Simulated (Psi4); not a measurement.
# Property calculation, with input and output: P3H3

P3H3 (cyclo-(PH)3), computed with OMP2/6-311G, RHF (Psi4 1.11).

The geometry comes from this level: GFN2-xTB.

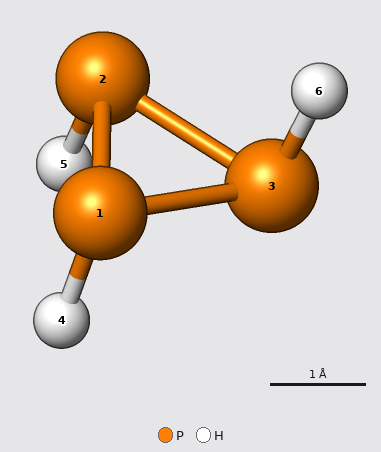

Figure 1. The input geometry (ball-and-stick view, seen at a tilt; atoms are numbered from 1 in the order of the input). Bond lengths as drawn: H–P 1.40 Å and P–P 2.17 to 2.20 Å.

Input (h3p3.py):
```python
import psi4

psi4.set_memory(1600000000)
psi4.set_num_threads(1)
psi4.set_output_file('run.log', False)

mol = psi4.geometry("""
0 1
P      1.079820    -0.436260     0.558450
P     -0.155940     1.281560    -0.039180
P     -0.438170    -0.654020    -0.974030
H      0.251790    -0.903660     1.587250
H     -1.185550     1.094390     0.892150
H      0.448060    -0.382020    -2.024650
""")

psi4.set_options({
    'reference': 'rhf',
    'scf_type': 'df',
    'mp2_type': 'df',
})

E, wfn = psi4.energy('omp2/6-311G', return_wfn=True)
psi4.oeprop(wfn, 'NO_OCCUPATIONS', 'LOWDIN_CHARGES', 'MAYER_INDICES', title='OMP2')
print(f'total energy {E:.8f} hartree = {E * 27.211386:.5f} eV')
```

Run as:
```bash
python h3p3.py
```

The program's output:
```
h
    h
    h

    -----------------------------------------------------------------------

    Memory:     1.5 GiB
    Threads:    1
                ecpint, einsums, f̶o̶r̶t̶e̶, gauxc, gcp, g̶d̶m̶a̶, geometric, g̶p̶u̶_̶d̶f̶c̶c̶,
                i̶n̶t̶e̶g̶r̶a̶t̶o̶r̶x̶x̶, i̶p̶i̶, libefp, m̶d̶i̶, m̶p̶2̶d̶, m̶r̶c̶c̶, ooo,
                o̶p̶e̶n̶f̶e̶r̶m̶i̶o̶n̶p̶s̶i̶4̶, pcmsolver, p̶s̶i̶4̶f̶o̶c̶k̶c̶i̶, p̶s̶i̶x̶a̶s̶,
                p̶y̶e̶i̶n̶s̶u̶m̶s̶, r̶e̶s̶p̶, s̶i̶m̶i̶n̶t̶, s̶n̶s̶m̶p̶2̶,
                v̶2̶r̶d̶m̶_̶c̶a̶s̶s̶c̶f̶

    For method 'OMP2', SCF Algorithm Type (re)set to DISK_DF.

   => Loading Basis Set <=

    Name: 6-311G
    Role: ORBITAL
    Keyword: BASIS

         ---------------------------------------------------------
                                   SCF
                              RHF Reference
                        1 Threads,   1525 MiB Core
         ---------------------------------------------------------

  ==> Geometry <==

    Molecular point group: c1
    Full point group: C1

    Geometry (in Angstrom), charge = 0, multiplicity = 1:

       Center              X                  Y                   Z               Mass
    ------------   -----------------  -----------------  -----------------  -----------------
         P            0.928120572575    -0.496001399941     0.700482972076    30.973761998420
         P           -0.307639427425     1.221818600059     0.102852972076    30.973761998420
         P           -0.589869427425    -0.713761399941    -0.831997027924    30.973761998420
         H            0.100090572575    -0.963401399941     1.729282972076     1.007825032230
         H           -1.337249427425     1.034648600059     1.034182972076     1.007825032230
         H            0.296360572575    -0.441761399941    -1.882617027924     1.007825032230

  Running in c1 symmetry.

  Rotational constants: A =      0.20917  B =      0.20112  C =      0.11009 [cm^-1]
  Rotational constants: A =   6270.80870  B =   6029.45944  C =   3300.32814 [MHz]
  Nuclear repulsion =  199.171741553215043

  Charge       = 0
  Multiplicity = 1
  Electrons    = 48
  Nalpha       = 24
  Nbeta        = 24

  ==> Algorithm <==

  SCF Algorithm Type is DISK_DF.
  DIIS enabled.
  MOM disabled.
  Fractional occupation disabled.
  Guess Type is SAD.
  Energy threshold   = 1.00e-08
  Density threshold  = 1.00e-08
  Integral threshold = 1.00e-12

  ==> Primary Basis <==

  Basis Set: 6-311G
    Blend: 6-311G
    Number of shells: 42
    Number of basis functions: 72
    Number of Cartesian functions: 72
    Spherical Harmonics?: true
    Max angular momentum: 1

   => Loading Basis Set <=

    Name: (6-311G AUX)
    Role: JKFIT
    Keyword: DF_BASIS_SCF

  ==> Integral Setup <==

  ==> DiskDFJK: Density-Fitted J/K Matrices <==

    J tasked:                  Yes
    K tasked:                  Yes
    wK tasked:                  No
    Integrals threads:           1
    Memory [MiB]:             1144
    Algorithm:                Core
    Integral Cache:           SAVE
    Schwarz Cutoff:          1E-12
    Fitting Condition:       1E-10

   => Auxiliary Basis Set <=

  Basis Set: (6-311G AUX)
    Blend: CC-PVTZ-JKFIT
    Number of shells: 141
    Number of basis functions: 453
    Number of Cartesian functions: 540
    Spherical Harmonics?: true
    Max angular momentum: 4

  Minimum eigenvalue in the overlap matrix is 1.5388004267E-02.
  Reciprocal condition number of the overlap matrix is 2.8263928370E-03.
    Using symmetric orthogonalization.

  ==> Pre-Iterations <==

  SCF Guess: Superposition of Atomic Densities via on-the-fly atomic UHF (no occupation information).

   -------------------------
    Irrep   Nso     Nmo
   -------------------------
     A         72      72
   -------------------------
    Total      72      72
   -------------------------

  ==> Iterations <==

                           Total Energy        Delta E     RMS |[F,P]|

   @DF-RHF iter SAD: -1023.79609313989454   -1.02380e+03   0.00000e+00
   @DF-RHF iter   1: -1023.75984781992520    3.62453e-02   4.98613e-03 ADIIS/DIIS
   @DF-RHF iter   2: -1023.80389258467824   -4.40448e-02   1.12998e-03 ADIIS/DIIS
   @DF-RHF iter   3: -1023.80564019455301   -1.74761e-03   1.89113e-04 ADIIS/DIIS
   @DF-RHF iter   4: -1023.80588174716513   -2.41553e-04   3.94323e-05 DIIS
   @DF-RHF iter   5: -1023.80589739368475   -1.56465e-05   1.26235e-05 DIIS
   @DF-RHF iter   6: -1023.80589896920560   -1.57552e-06   4.92224e-06 DIIS
   @DF-RHF iter   7: -1023.80589926553716   -2.96332e-07   1.08703e-06 DIIS
   @DF-RHF iter   8: -1023.80589927883284   -1.32957e-08   2.64478e-07 DIIS
   @DF-RHF iter   9: -1023.80589927955543   -7.22594e-10   5.19735e-08 DIIS
   @DF-RHF iter  10: -1023.80589927958749   -3.20597e-11   1.00365e-08 DIIS
   @DF-RHF iter  11: -1023.80589927958783   -3.41061e-13   2.11252e-09 DIIS
  Energy and wave function converged.

  ==> Post-Iterations <==

    Orbital Energies [Eh]
    ---------------------

    Doubly Occupied:

       1A    -79.986710     2A    -79.986707     3A    -79.985711
       4A     -7.535605     5A     -7.535447     6A     -7.535101
       7A     -5.428647     8A     -5.428282     9A     -5.427998
      10A     -5.425736    11A     -5.425695    12A     -5.425693
      13A     -5.425551    14A     -5.425331    15A     -5.425306
      16A     -1.041716    17A     -0.787075    18A     -0.786649
      19A     -0.565665    20A     -0.519687    21A     -0.464226
      22A     -0.392351    23A     -0.376976    24A     -0.366582

    Virtual:

      25A      0.077744    26A      0.081236    27A      0.083766
      28A      0.093571    29A      0.172801    30A      0.192482
      31A      0.213195    32A      0.241164    33A      0.254251
      34A      0.262083    35A      0.278815    36A      0.281053
      37A      0.349905    38A      0.357608    39A      0.372214
      40A      0.482812    41A      0.527431    42A      0.551347
      43A      0.718010    44A      0.785682    45A      0.792907
      46A      1.635458    47A      1.673201    48A      1.685096
      49A      1.751191    50A      1.776932    51A      1.779389
      52A      1.782634    53A      1.805176    54A      1.927297
      55A      2.575237    56A      2.637196    57A      2.654168
      58A      7.173579    59A      7.321118    60A      7.330837
      61A     14.664309    62A     14.681359    63A     14.696117
      64A     14.716524    65A     14.751254    66A     14.759132
      67A     14.761343    68A     14.767870    69A     14.931146
      70A    165.806692    71A    165.951965    72A    165.963066

    Final Occupation by Irrep:
              A
    DOCC [    24 ]
    NA   [    24 ]
    NB   [    24 ]

  @DF-RHF Final Energy: -1023.80589927958783

   => Energetics <=

    Nuclear Repulsion Energy =            199.1717415532150426
    One-Electron Energy =               -1812.5463929070192535
    Two-Electron Energy =                 589.5687520742163770
    Total Energy =                      -1023.8058992795878339

Computation Completed

Properties will be evaluated at   0.000000,   0.000000,   0.000000 [a0]

Properties computed using the SCF density matrix

 Multipole Moments:

 ------------------------------------------------------------------------------------
     Multipole            Electronic (a.u.)      Nuclear  (a.u.)        Total (a.u.)
 ------------------------------------------------------------------------------------

 L = 1.  Multiply by 2.5417464519 to convert [e a0] to [Debye]
 Dipole X            :          0.6160488           -0.9101347           -0.2940858
 Dipole Y            :          0.2361677           -0.3584380           -0.1222703
 Dipole Z            :         -0.5956168            0.8521392            0.2565225
 Magnitude           :                                                    0.4089502

 ------------------------------------------------------------------------------------

	total time  =          1 seconds =       0.02 minutes
  Constructing Basis Sets for DFOCC...

   => Loading Basis Set <=

    Name: (6-311G AUX)
    Role: JKFIT
    Keyword: DF_BASIS_SCF

   => Loading Basis Set <=

    Name: (6-311G AUX)
    Role: RIFIT
    Keyword: DF_BASIS_CC

  Module DFOCC Options:
  ----------------------------------------------------------------------------
  ACTIVE                        => (empty)
  BASIS_RELATIVISTIC            => (empty)
  BENCH                         => (empty)
  CC_DIIS_MAX_VECS              => (empty)
  CC_DIIS_MIN_VECS              => (empty)
  CC_LAMBDA                     => (empty)
  CC_MAXITER                    => (empty)
  CC_TYPE                       => (empty)
  CHOLESKY                      => FALSE           !
  CHOLESKY_TOLERANCE            => (empty)
  CI_TYPE                       => (empty)
  COMPUT_S2                     => (empty)
  CUBEPROP_BASIS_FUNCTIONS      => (empty)
  CUBEPROP_FILEPATH             => (empty)
  CUBEPROP_ISOCONTOUR_THRESHOLD => (empty)
  CUBEPROP_ORBITALS             => (empty)
  CUBEPROP_TASKS                => (empty)
  CUBIC_BASIS_TOLERANCE         => (empty)
  CUBIC_BLOCK_MAX_POINTS        => (empty)
  CUBIC_GRID_OVERAGE            => (empty)
  CUBIC_GRID_SPACING            => (empty)
  CUTOFF                        => (empty)
  DDX                           => (empty)
  DEBUG                         => (empty)
  DERTYPE                       => (empty)
  DF_BASIS_CC                   => (empty)
  DIE_IF_NOT_CONVERGED          => (empty)
  DKH_ORDER                     => (empty)
  DOCC                          => (empty)
  DO_DIIS                       => (empty)
  DO_LEVEL_SHIFT                => (empty)
  DO_SCS                        => FALSE           !
  DO_SOS                        => FALSE           !
  E3_SCALE                      => (empty)
  EKT_IP                        => (empty)
  EXTERNAL_POTENTIAL_SYMMETRY   => (empty)
  E_CONVERGENCE                 => 1e-06           !
  FREEZE_CORE                   => (empty)
  FREEZE_CORE_POLICY            => (empty)
  FROZEN_DOCC                   => (empty)
  FROZEN_UOCC                   => (empty)
  HESS_TYPE                     => (empty)
  INTEGRAL_CUTOFF               => (empty)
  INTEGRAL_PACKAGE              => (empty)
  LEVEL_SHIFT                   => (empty)
  LINEQ_SOLVER                  => (empty)
  LITERAL_CFOUR                 => (empty)
  LS_THC_BASIS_TOLERANCE        => (empty)
  LS_THC_DF                     => (empty)
  LS_THC_PRUNING_SCHEME         => (empty)
  LS_THC_RADIAL_POINTS          => (empty)
  LS_THC_SPHERICAL_POINTS       => (empty)
  LS_THC_S_EPSILON              => (empty)
  LS_THC_WEIGHTS_TOLERANCE      => (empty)
  MAT_NUM_COLUMN_PRINT          => (empty)
  MAX_MOGRAD_CONVERGENCE        => (empty)
  MAX_RADIAL_MOMENT             => (empty)
  MBIS_D_CONVERGENCE            => (empty)
  MBIS_MAXITER                  => (empty)
  MBIS_PRUNING_SCHEME           => (empty)
  MBIS_RADIAL_POINTS            => (empty)
  MBIS_SPHERICAL_POINTS         => (empty)
  MOLDEN_WITH_VIRTUAL           => (empty)
  MOLDEN_WRITE                  => (empty)
  MO_DIIS_NUM_VECS              => (empty)
  MO_MAXITER                    => (empty)
  MO_STEP_MAX                   => (empty)
  MP2_AMP_TYPE                  => (empty)
  MP2_OS_SCALE                  => (empty)
  MP2_SOS_SCALE                 => (empty)
  MP2_SOS_SCALE2                => (empty)
  MP2_SS_SCALE                  => (empty)
  MP2_TYPE                      => DF              !
  MP_TYPE                       => (empty)
  NAT_ORBS                      => FALSE           !
  NUM_FROZEN_DOCC               => (empty)
  NUM_FROZEN_UOCC               => (empty)
  NUM_GPUS                      => (empty)
  OCC_ORBS_PRINT                => (empty)
  OEPROP                        => (empty)
  OO_SCALE                      => (empty)
  OPT_METHOD                    => (empty)
  ORBITAL_OPTIMIZER_PACKAGE     => (empty)
  ORB_OPT                       => TRUE            !
  ORB_RESP_SOLVER               => (empty)
  ORTH_TYPE                     => (empty)
  PARENT_SYMMETRY               => (empty)
  PCG_BETA_TYPE                 => (empty)
  PCG_CONVERGENCE               => (empty)
  PCG_MAXITER                   => (empty)
  PCM                           => (empty)
  PE                            => (empty)
  PPL_TYPE                      => (empty)
  PRINT                         => (empty)
  PRINT_NOONS                   => (empty)
  PROPERTIES                    => (empty)
  PROPERTIES_ORIGIN             => (empty)
  PUREAM                        => (empty)
  QCHF                          => (empty)
  QC_MODULE                     => (empty)
  RAS1                          => (empty)
  RAS2                          => (empty)
  RAS3                          => (empty)
  RAS4                          => (empty)
  READ_SCF_3INDEX               => (empty)
  REGULARIZATION                => (empty)
  REG_PARAM                     => (empty)
  RELATIVISTIC                  => (empty)
  REMP_A                        => (empty)
  RESTRICTED_DOCC               => (empty)
  RESTRICTED_UOCC               => (empty)
  RMS_MOGRAD_CONVERGENCE        => (empty)
  R_CONVERGENCE                 => (empty)
  SCF_TYPE                      => DISK_DF         !
  SCREENING                     => (empty)
  SCS_TYPE                      => (empty)
  SOCC                          => (empty)
  SOS_TYPE                      => (empty)
  TRIPLES_IABC_TYPE             => (empty)
  WFN                           => (empty)
  WFN_TYPE                      => DF-OMP2         !
  WRITER_FILE_LABEL             => (empty)
  ZORA_BASIS_TOLERANCE          => (empty)
  ZORA_NR_DEBUG                 => (empty)
  ZORA_PRUNING_SCHEME           => (empty)
  ZORA_RADIAL_POINTS            => (empty)
  ZORA_SPHERICAL_POINTS         => (empty)

	Warning: cc_lambda option is changed to TRUE
	For this residual convergence, default PCG convergence is:     1.00e-07
	For this energy convergence, default RMS orbital gradient is:     3.16e-07
	For this energy convergence, default MAX orbital gradient is:     2.00e-06

 ==============================================================================
 ==============================================================================
 ==============================================================================

                      DF-OMP2 (DF-OO-MP2)

 ==============================================================================
 ==============================================================================
 ==============================================================================

	MO Hessian type is changed to 'HF'
	MO spaces...

	 FC   OCC   VIR   FV
	----------------------
	  0   24    48    0
	Reading DF integrals from disk ...
	Number of basis functions in the DF-HF basis: 453
	Number of basis functions in the DF-CC basis: 456

	Minimum required memory for amplitudes:     30.38 MB

	Computing DF-MP2 energy using SCF MOs (Canonical DF-MP2)...
	=======================================================================
	Nuclear Repulsion Energy (a.u.)    :   199.17174155321504
	DF-HF Energy (a.u.)                : -1023.80589927958783
	REF Energy (a.u.)                  : -1023.80589927958783
	DF-MP2 Correlation Energy (a.u.)   :    -0.53813880059688
	DF-MP2 Total Energy (a.u.)         : -1024.34403808018465
	=======================================================================

	Number of independent-pairs: 1152

 ==============================================================================
 ================ Performing DF-OMP2 iterations... ============================
 ==============================================================================
	            Minimizing DF-MP2-L Functional
	            ------------------------------
 Iter       E_total           DE           RMS MO Grad      MAX MO Grad      RMS T2
 ----    ---------------    ----------     -----------      -----------     ----------
	successfully fired up coupled DIIS...
   1     -1024.3486717120     -4.63e-03       2.20e-04         1.55e-03        1.10e-05
   2     -1024.3487060558     -3.43e-05       2.41e-05         2.15e-04        1.40e-06
   3     -1024.3487067687     -7.13e-07       1.42e-06         1.63e-05        8.03e-08
   4     -1024.3487067716     -2.94e-09       8.20e-08         1.13e-06        4.39e-09

 ==============================================================================
 ======================== DF-OMP2 ITERATIONS ARE CONVERGED ====================
 ==============================================================================

	Computing MP2 energy using optimized MOs...
	=======================================================================
	Nuclear Repulsion Energy (a.u.)    :   199.17174155321504
	DF-HF Energy (a.u.)                : -1023.80589927958783
	REF Energy (a.u.)                  : -1023.80094211786354
	DF-MP2 Correlation Energy (a.u.)   :    -0.54280749191423
	DF-MP2 Total Energy (a.u.)         : -1024.34870677150207
	=======================================================================

	=======================================================================
	================ DF-OMP2 FINAL RESULTS ================================
	=======================================================================
	Nuclear Repulsion Energy (a.u.)    :   199.17174155321504
	DF-HF Energy (a.u.)                : -1023.80589927958783
	REF Energy (a.u.)                  : -1023.80094211786354
	DF-OMP2 Correlation Energy (a.u.)  :    -0.54280749205725
	Edfomp2 - Eref (a.u.)              :    -0.54776465378154
	DF-OMP2 Total Energy (a.u.)        : -1024.34870677164508
	=======================================================================

	total time  =          4 seconds =       0.07 minutes

Properties will be evaluated at   0.000000,   0.000000,   0.000000 [a0]

Properties computed using the OMP2 density matrix

  Lowdin Charges: (a.u.)
   Center  Symbol    Alpha    Beta     Spin     Total
       1     P     7.45796  7.45796  0.00000  0.08409
       2     P     7.45795  7.45795  0.00000  0.08410
       3     P     7.46011  7.46011  0.00000  0.07979
       4     H     0.54228  0.54228  0.00000 -0.08455
       5     H     0.54228  0.54228  0.00000 -0.08455
       6     H     0.53944  0.53944  0.00000 -0.07887

  Total alpha = 24.00000, Total beta = 24.00000, Total charge = -0.00000

  Mayer Bond Indices:

  Irrep: 1 Size: 6 x 6

                 1                   2                   3                   4                   5

    1     0.00000000000000     0.76269423969127     0.76862938401391     0.84099745075740     0.01038633909561
    2     0.76269423969127     0.00000000000000     0.76861188264077     0.01039136165500     0.84100208005203
    3     0.76862938401391     0.76861188264077     0.00000000000000     0.00719355718191     0.00719359921594
    4     0.84099745075740     0.01039136165500     0.00719355718191     0.00000000000000     0.00300176687742
    5     0.01038633909561     0.84100208005203     0.00719359921594     0.00300176687742     0.00000000000000
    6     0.00846818482415     0.00847021670006     0.84650328325509     0.00846332169911     0.00846487986694

                 6

    1     0.00846818482415
    2     0.00847021670006
    3     0.84650328325509
    4     0.00846332169911
    5     0.00846487986694
    6     0.00000000000000

  Atomic Valences:

 #  #
 Irrep: 1
      1:    2.391175598382337
      2:    2.391169780739137
      3:    2.398131706307622
      4:    0.870047458170851
      5:    0.870048665107929
      6:    0.880369886345354

  Natural Orbital Occupations:

  Total Occupations:
  HONO-2 :   22  A    1.963
  HONO-1 :   23  A    1.960
  HONO-0 :   24  A    1.960
  LUNO+0 :   25  A    0.047
  LUNO+1 :   26  A    0.034
  LUNO+2 :   27  A    0.032
  LUNO+3 :   28  A    0.019
```

Standard output:
```
total energy -1024.34870677 hartree = -27873.94806 eV
```

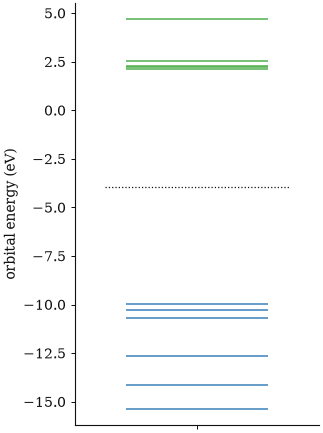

Figure 2. Orbital energies near the frontier (SCF reference); the dotted line parts filled from empty levels, and levels within 0.02 eV of each other stand side by side. Highest filled −9.98 eV, lowest empty 2.12 eV, 12.10 eV apart.

Key numbers:

```json
{"quantity": "outcome", "value": "converged"}
{"quantity": "total energy", "value": "−1024.348707 hartree"}
{"quantity": "SCF energy", "value": "−1023.805899 hartree"}
{"quantity": "MP2 energy", "value": "−1024.344038 hartree"}
{"quantity": "correlation energy", "value": "−0.542807 hartree"}
{"quantity": "basis functions", "value": "72"}
{"quantity": "HOMO of the SCF reference", "value": "−9.98 eV"}
{"quantity": "LUMO of the SCF reference", "value": "2.12 eV"}
{"quantity": "hardware", "value": "1 thread of Intel Xeon @ 2.50GHz (Skylake/Cascade Lake), 192 GiB of memory available, shared host"}
{"quantity": "wall time", "value": "7.8 s"}
{"quantity": "peak memory", "value": "0.26 GiB"}
```
